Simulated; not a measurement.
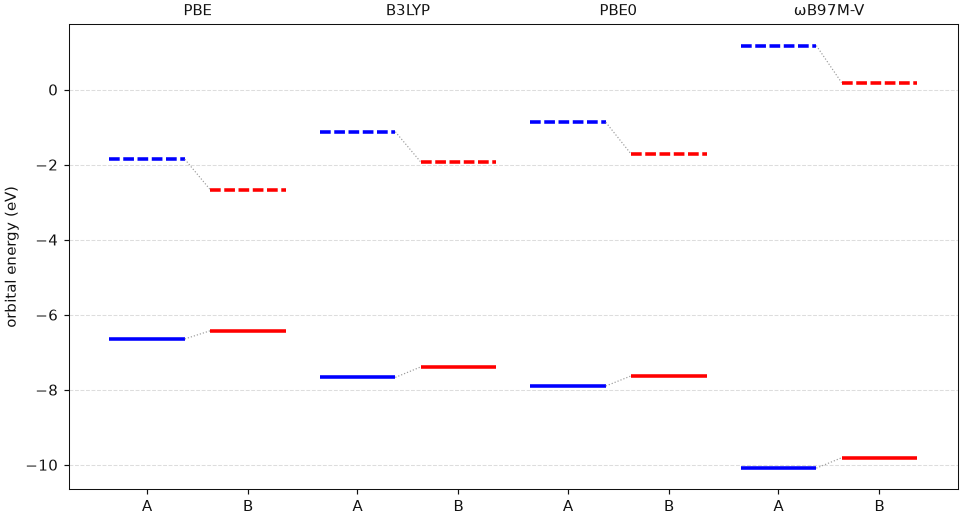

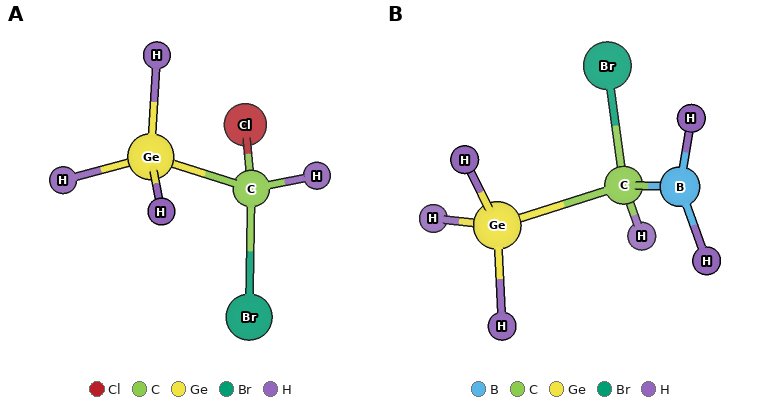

One change: A, CH₄BrClGe (SMILES Cl[C@@H]([GeH3])Br), becomes B, CH₆BBrGe (SMILES B[C@@H]([GeH3])Br). Cl on C is replaced by BH₂. HOMO (solid) and LUMO (dashed) computed in def2-TZVPP at PBE0-D4/def2-TZVP geometries, both minima by their frequencies, gas phase. Empty levels above zero depend strongly on the basis.

Question: What does the change do to HOMO and LUMO?

Answer: PBE: the HOMO rises by 0.22 eV, the LUMO falls by 0.81 eV, and the separation goes from 4.79 to 3.76 eV. B3LYP: the HOMO rises by 0.28 eV, the LUMO falls by 0.80 eV, and the separation goes from 6.55 to 5.47 eV. PBE0: the HOMO rises by 0.27 eV, the LUMO falls by 0.84 eV, and the separation goes from 7.03 to 5.91 eV. ωB97M-V: the HOMO rises by 0.28 eV, the LUMO falls by 0.99 eV, and the separation goes from 11.26 to 10.00 eV.

Question: Do the functionals agree on the effect?

Answer: They agree on the direction for both levels; the HOMO shift lies between 0.22 and 0.28 eV and the LUMO shift between −0.99 and −0.80 eV, while the separations themselves differ by up to 6.5 eV between functionals.
